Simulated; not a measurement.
# GaAs, 64 atoms: molecular dynamics on a GPU

Aim: a few steps of dynamics of GaAs in a cell of 64 atoms, and what it costs in time.

Program: an electronic-structure code early development. Level of theory: run time, molecular dynamics, PBE, PAW. These are calculated values, not measurements.

## (1) The system as given

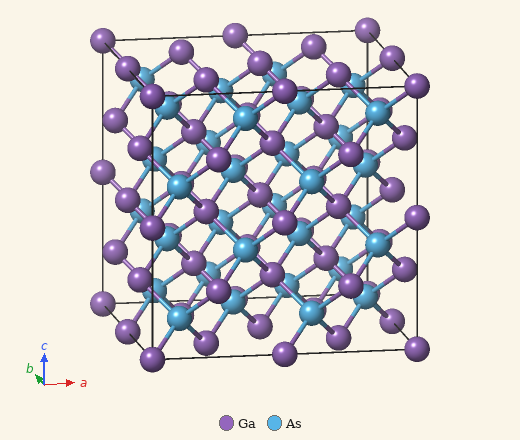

The cell, seen slightly off an axis (gallium purple, arsenic blue).

It holds 32 Ga, 32 As; a = 11.306 Å, b = 11.306 Å, c = 11.306 Å, α = 90.00°, β = 90.00°, γ = 90.00°; 22.58 Å³ an atom; space group F-43m.

## (2) Running it

Input file input.yaml:

```yaml
crystal:
  lattice:
    - [11.306, 0, 0]
    - [0, 11.306, 0]
    - [0, 0, 11.306]
  atoms:
    - { symbol: Ga, position: [0.0, 0.0, 0.0] }
    - { symbol: Ga, position: [0.0, 0.25, 0.25] }
    - { symbol: Ga, position: [0.25, 0.0, 0.25] }
    - { symbol: Ga, position: [0.25, 0.25, 0.0] }
    - { symbol: As, position: [0.125, 0.125, 0.125] }
    - { symbol: As, position: [0.125, 0.375, 0.375] }
    - { symbol: As, position: [0.375, 0.125, 0.375] }
    - { symbol: As, position: [0.375, 0.375, 0.125] }
    - { symbol: Ga, position: [0.0, 0.0, 0.5] }
    - { symbol: Ga, position: [0.0, 0.25, 0.75] }
    - { symbol: Ga, position: [0.25, 0.0, 0.75] }
    - { symbol: Ga, position: [0.25, 0.25, 0.5] }
    - { symbol: As, position: [0.125, 0.125, 0.625] }
    - { symbol: As, position: [0.125, 0.375, 0.875] }
    - { symbol: As, position: [0.375, 0.125, 0.875] }
    - { symbol: As, position: [0.375, 0.375, 0.625] }
    - { symbol: Ga, position: [0.0, 0.5, 0.0] }
    - { symbol: Ga, position: [0.0, 0.75, 0.25] }
    - { symbol: Ga, position: [0.25, 0.5, 0.25] }
    - { symbol: Ga, position: [0.25, 0.75, 0.0] }
    - { symbol: As, position: [0.125, 0.625, 0.125] }
    - { symbol: As, position: [0.125, 0.875, 0.375] }
    - { symbol: As, position: [0.375, 0.625, 0.375] }
    - { symbol: As, position: [0.375, 0.875, 0.125] }
    - { symbol: Ga, position: [0.0, 0.5, 0.5] }
    - { symbol: Ga, position: [0.0, 0.75, 0.75] }
    - { symbol: Ga, position: [0.25, 0.5, 0.75] }
    - { symbol: Ga, position: [0.25, 0.75, 0.5] }
    - { symbol: As, position: [0.125, 0.625, 0.625] }
    - { symbol: As, position: [0.125, 0.875, 0.875] }
    - { symbol: As, position: [0.375, 0.625, 0.875] }
    - { symbol: As, position: [0.375, 0.875, 0.625] }
    - { symbol: Ga, position: [0.5, 0.0, 0.0] }
    - { symbol: Ga, position: [0.5, 0.25, 0.25] }
    - { symbol: Ga, position: [0.75, 0.0, 0.25] }
    - { symbol: Ga, position: [0.75, 0.25, 0.0] }
    - { symbol: As, position: [0.625, 0.125, 0.125] }
    - { symbol: As, position: [0.625, 0.375, 0.375] }
    - { symbol: As, position: [0.875, 0.125, 0.375] }
    - { symbol: As, position: [0.875, 0.375, 0.125] }
    - { symbol: Ga, position: [0.5, 0.0, 0.5] }
    - { symbol: Ga, position: [0.5, 0.25, 0.75] }
    - { symbol: Ga, position: [0.75, 0.0, 0.75] }
    - { symbol: Ga, position: [0.75, 0.25, 0.5] }
    - { symbol: As, position: [0.625, 0.125, 0.625] }
    - { symbol: As, position: [0.625, 0.375, 0.875] }
    - { symbol: As, position: [0.875, 0.125, 0.875] }
    - { symbol: As, position: [0.875, 0.375, 0.625] }
    - { symbol: Ga, position: [0.5, 0.5, 0.0] }
    - { symbol: Ga, position: [0.5, 0.75, 0.25] }
    - { symbol: Ga, position: [0.75, 0.5, 0.25] }
    - { symbol: Ga, position: [0.75, 0.75, 0.0] }
    - { symbol: As, position: [0.625, 0.625, 0.125] }
    - { symbol: As, position: [0.625, 0.875, 0.375] }
    - { symbol: As, position: [0.875, 0.625, 0.375] }
    - { symbol: As, position: [0.875, 0.875, 0.125] }
    - { symbol: Ga, position: [0.5, 0.5, 0.5] }
    - { symbol: Ga, position: [0.5, 0.75, 0.75] }
    - { symbol: Ga, position: [0.75, 0.5, 0.75] }
    - { symbol: Ga, position: [0.75, 0.75, 0.5] }
    - { symbol: As, position: [0.625, 0.625, 0.625] }
    - { symbol: As, position: [0.625, 0.875, 0.875] }
    - { symbol: As, position: [0.875, 0.625, 0.875] }
    - { symbol: As, position: [0.875, 0.875, 0.625] }
kpoints:
  mp_grid: { grid: [1, 1, 1] }
hamiltonian:
  xc: pbe
  pseudopotentials: { kind: paw, source: jth }
magnetization:
  spin_polarized: false
scf:
  occupations: { method: fixed }
output:
  forces: true
  stress: false
md:
  ensemble: nvt_langevin
  temperature: 500
  timestep: 2.0
  n_steps: 8
  seed: 7
  initial_velocities: maxwell_boltzmann
basis:
  ecutwfc: "550 eV"
```

Command:

```console
$ dft run input --backend cuda --devices 1 --threads 11 --events-out ev
```

The run wrote its events to ev, one JSON record a line, each with the seconds since the start. This is an excerpt: events on set-up of hardware, phases and memory, routine notices, empty fields, the tables of k points, levels and occupations and some bookkeeping fields are left out, and numbers are rounded. Long arrays show their count and first entries.

ev, cut to the lines that bear on the results:

```text
{"event":"deck_notice","wall_s":0.021,"data":{"kind":"symmetry_auto_disabled","severity":"warning","detail":"md: disabling space-group detection — thermal motion breaks the input geometry's symmetry, so the full k-mesh is solved, and no spatial operation symmetrises the density"}}
[... left out: 3 deck_notice ...]
{"event":"step_started","wall_s":0.021,"data":{"kind":"md"}}
{"event":"scf_started","wall_s":0.760,"data":{"index":0,"role":"production"}}
[...]
[... left out: 5 density_extrapolation, 5 scf_started, 5 setup, 30 scf_iter, 5 scf_done, 4 md_step ...]
[...]
{"event":"density_extrapolation","wall_s":117.787,"data":{"scheme":"transplant","delta_rho_rms_e_ang3":0.0317,"sad_shift_rms_e_ang3":0.03435,"n_densities":0,"n_orbital_sets":0}}
{"event":"scf_started","wall_s":117.789,"data":{"index":8,"role":"production"}}
[... left out: 1 setup, 6 scf_iter ...]
[...]
{"event":"nscf","wall_s":131.404,"data":{"n_k":1,"n_bands":538,"n_guard_bands":0,"n_alloc":1,"k_batch":1}}
[...]
{"event":"device_alloc_peak","wall_s":133.674,"data":{"alloc_peak_gib":[4.655477]}}
{"event":"step_finished","wall_s":133.674,"data":{"kind":"md"}}
```

Wall time 2.2 min (1 × NVIDIA GB300 Max-Q with 11 threads of Arm Neoverse V2 (Grace), shared host); peak host memory 2.1 GiB. Peak allocation on the GPU: 4.7 GiB.

## (3) What the events give

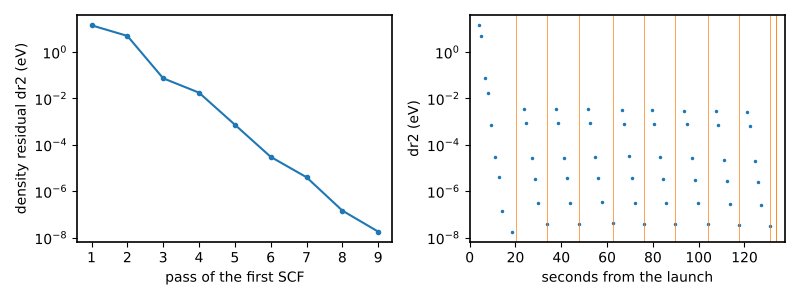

Density residual in the first SCF (left) and of all passes against time (right; orange lines mark finished steps).

The clock, by part of the run:

| stage | seconds | share (%) |
| --- | --- | --- |
| start-up | 0.76 | 1 |
| first SCF | 18 | 13 |
| all after it | 120 | 86 |

The trajectory:

| time (fs) | T (K) | potential (meV/atom) | SCF passes |
| --- | --- | --- | --- |
| 0.0 | 492 | 0.0 | 9 |
| 2.0 | 506 | 0.3 | 6 |
| 4.0 | 516 | 1.2 | 6 |
| 6.0 | 500 | 2.7 | 6 |
| 8.0 | 466 | 4.8 | 6 |
| 10.0 | 447 | 7.2 | 6 |
| 12.0 | 429 | 10.1 | 6 |
| 14.0 | 403 | 13.1 | 6 |
| 16.0 | 375 | 16.2 | 6 |

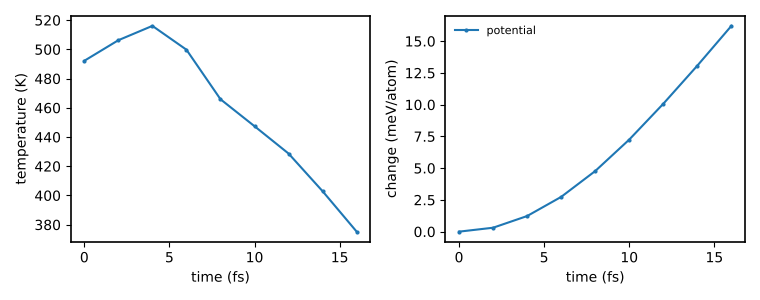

Temperature and energies against time.

## (4) What came out

```
                      quantity                                                                                     value
time per pass of the first SCF                                                                                       2 s
                   free energy                                                      -276348.8877 eV (-4317.9514 eV/atom)
          electrons solved for                                                                                       896
             SCF passes in all                                                                                        57
                 largest force                                                                                1.436 eV/Å
                         steps                                                                              8 of 2.00 fs
   temperature, first and last                                                                                492, 375 K
          time a step (median)                                                                                      14 s
                     wall time  2.2 min (1 × NVIDIA GB300 Max-Q with 11 threads of Arm Neoverse V2 (Grace), shared host)
```

What this shows: Of the time up to the last event, 86 % went to the work after the first SCF. A step took about 14 s, so a picosecond at this time step would take some 1.9 h. 16 fs are too few for averages. The k sampling stands for a supercell only 11 Å thick at its thinnest, so the values belong to these settings.
